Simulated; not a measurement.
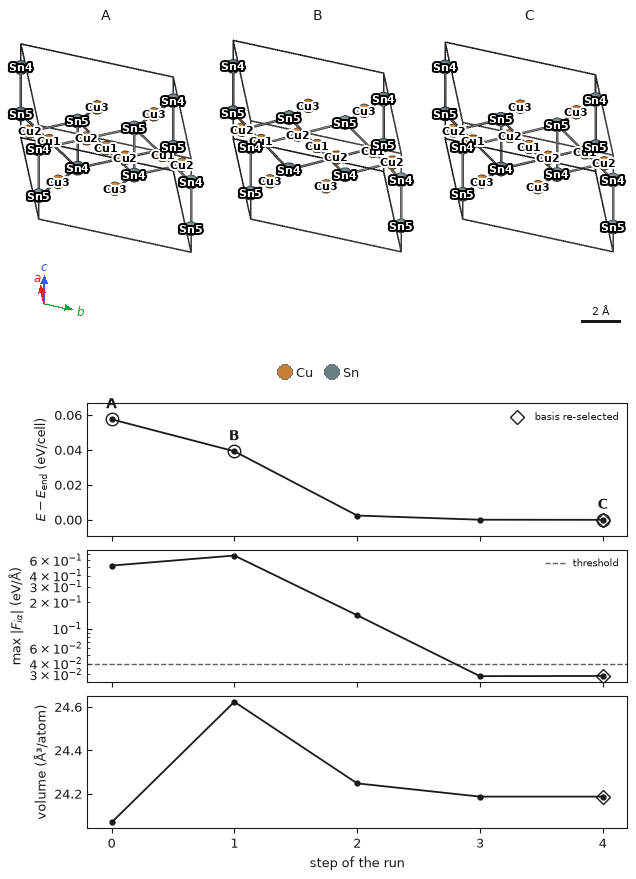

Frames of a relaxation of solid Cu3Sn2 (a generated structure, set up in R-3m) (coarse preliminary run), marked on the history of the run. The picture is a ball-and-stick view of the conventional cell (3 times the calculation's cell), seen from a free direction. Lengths and directions refer to the drawn axes.

The calculation used an electronic-structure code, DFT PBE, scalar-relativistic, plane waves, PAW.

The input:
```yaml
crystal:
  lattice:
    - [4.3206044846, 2.4945021623, 1.8609817714]
    - [-4.3206044846, 2.4945021623, 1.8609817714]
    - [0.0, -4.9890043245, 1.8609817714]
  atoms:
    - { symbol: Cu, position: [0.0, 0.5, 0.0] }
    - { symbol: Cu, position: [0.0, 0.0, 0.5] }
    - { symbol: Cu, position: [0.5, 0.0, 0.0] }
    - { symbol: Sn, position: [0.7487379965, 0.7487379965, 0.7487379965] }
    - { symbol: Sn, position: [0.2512620035, 0.2512620035, 0.2512620035] }
basis:
  ecutwfc: 420
kpoints:
  mp_grid: { grid: [6, 6, 6] }
hamiltonian:
  xc: pbe
scf:
  occupations: { method: gaussian, width: 0.1 }
  lower_state_search: "off"
output:
  forces: true
  stress: true
  eigenvalues: true
relax:
  adjacent_minimum: "off"
  f_tol: 0.04
  max_steps: 70
  cell: { stress_tol: 0.4 }
```

Launched with:
```bash
dft run input.yaml --threads 1 --pin off --max-ram 2560MiB --backend cpu --events-out ev --progress --plain --runs-dir out
```

Question: What happens along the run?

Answer: Over 3 accepted moves (4 points after the start) the energy falls by 57.6 meV per cell of the calculation. Largest force component: 0.52 eV/Å at the start, 0.029 eV/Å at the end. Pressure: 0.37 GPa at the start and 0.08 GPa at the end. At 1 point the geometry stayed and the basis and grid were re-selected for the new cell (energy shift of 0.1 meV per cell of the calculation at most each time). The largest moves relative to the cell, 0.032 Å, are those of Sn4 and Sn5. Sn5 goes along +c. Cu stays in place. The drawn cell changes as follows: a = b 8.641 → 8.531 Å (−1.3 %), c 5.583 → 5.757 Å (+3.1 %); the volume changes by +0.5 %. Among the contacts that change: Sn4–Sn5 2.806 → 2.957 Å, Sn4–Sn5 (another image) 2.777 → 2.800 Å, Cu1–Sn4 2.539 → 2.517 Å. The space group stays R-3m (No. 166). Cost: 66 s on 1 thread of Arm Neoverse V1 (shared host), peak memory 0.47 GiB. Energy changes below include the shifts from bases selected anew. From step 0 to 1: Sn atoms move most (0.08 Å), volume +2.3 %, energy −18.3 meV per cell of the calculation. From step 1 to 4: Sn atoms move most (0.05 Å), volume −1.8 %, energy −39.3 meV per cell of the calculation.

| step | E − E(0), meV/atom | largest force component, eV/Å | pressure, GPa | volume, Å³/atom | note |
| --- | --- | --- | --- | --- | --- |
| 0 | 0.00 | 0.5215 | 0.37 | 24.069 |  |
| 1 | -3.66 | 0.6785 | -0.74 | 24.624 |  |
| 2 | -11.03 | 0.1419 | -0.03 | 24.249 |  |
| 3 | -11.51 | 0.0287 | 0.08 | 24.188 |  |
| 4 | -11.52 | 0.0289 | 0.08 | 24.188 | same geometry, new basis |
